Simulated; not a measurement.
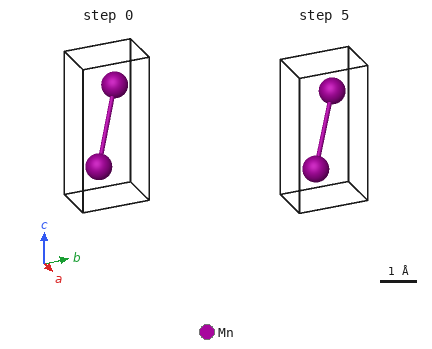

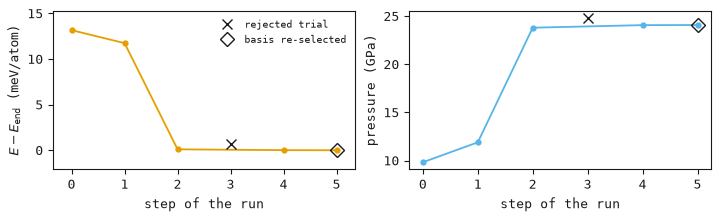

First and last geometry of a relaxation of solid Mn (built on the hcp type), with the history of the run. A ball-and-stick model of the cell of the calculation, seen slightly off an axis.

Case: volume 11.573 Å^3/atom.

The calculation used DFT r2SCAN, scalar-relativistic, plane waves, PAW. Set-up: plane-wave cutoff 600 eV; k-point mesh 20 × 20 × 10; occupations gaussian; smearing width 0.05 eV; collinear spin; cell relaxed at fixed volume; force threshold 0.04 eV/Å; at most 40 steps.

Q: What do the curves and the structures tell?

A: It converged. No atom moves by more than 0.005 Å relative to the cell. The drawn cell changes at constant volume: a = b 2.534 → 2.609 Å (+3.0 %), c 4.162 → 3.926 Å (−5.7 %). Near-neighbour distances that change, for instance: Mn–Mn 2.534 → 2.609 Å, Mn–Mn 2.544 → 2.474 Å. The space group stays P6_3/mmc (No. 194). Over 3 accepted moves (5 points after the start) the energy falls by 13.2 meV per atom. All forces vanish by symmetry, so only the cell relaxes. The pressure goes from 9.82 to 24.08 GPa. The line search rejected the trial step at point 3 of the run. The SCF was repeated once at an unchanged geometry on a basis and grid sized afresh for the cell, which shifted the energy by less than 0.05 meV per atom at most. The run may lie on a higher electronic state than the lowest, so the end point isn't shown to be the ground-state structure. The run took about 12 core-minutes on a shared host.
